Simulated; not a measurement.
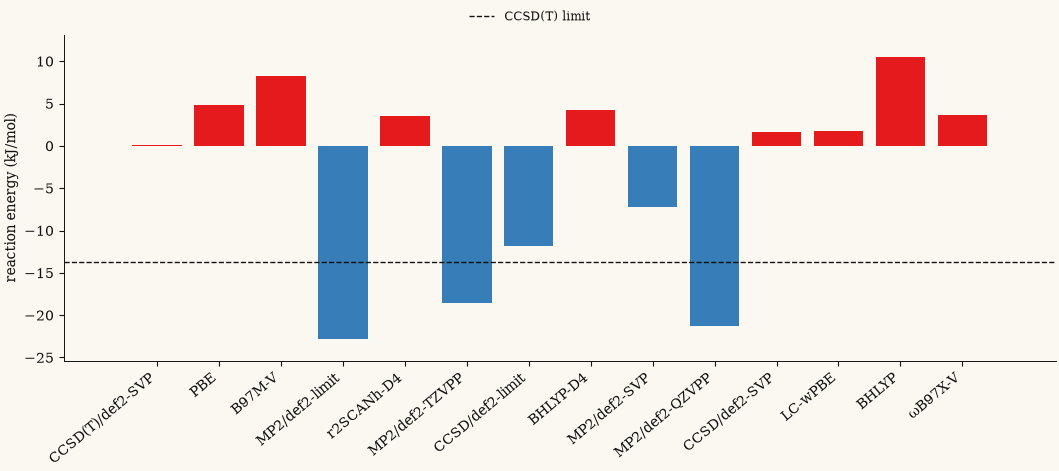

Electronic reaction energy of C₂H₇BFN (BNC(C)F) + CH₄ (C) → C₃H₁₀BN (BNC(C)C) + HF (F) (SMILES in brackets) at several levels (functionals in def2-TZVPP unless a basis is named), isolated molecules at PBE0-D4 triple-zeta geometries, minima by their frequencies, no zero-point or thermal terms. The line is frozen-core CCSD(T) at the basis limit (MP2 extrapolated from triple and quadruple zeta, plus CCSD(T) less MP2 in a smaller set). No dispersion term is added to PBE, LC-wPBE and BHLYP. The distance of CCSD(T)/def2-SVP, MP2/def2-TZVPP, MP2/def2-SVP, MP2/def2-QZVPP and CCSD/def2-SVP to the limit includes basis error. The limit lies 4.2 kJ/mol from CCSD(T)/def2-TZVPP, so the line itself is uncertain by a part of that.

Question: What do zero-point energy and temperature add?

Answer: Zero-point change 0.4 kJ/mol; at 298.15 K and 1 bar the CCSD(T) limit plus thermal terms gives an enthalpy of reaction of −12.7 and a free energy of −12.6 kJ/mol (harmonic PBE0-D4 modes, ideal gas).

Question: Which level comes closest to the line (CCSD(T) limit), and which misses most?

Answer: Closest CCSD/def2-limit (−11.8 kJ/mol), against −13.8 kJ/mol; farthest BHLYP (10.5 kJ/mol).

Note: one conformer of each flexible molecule.
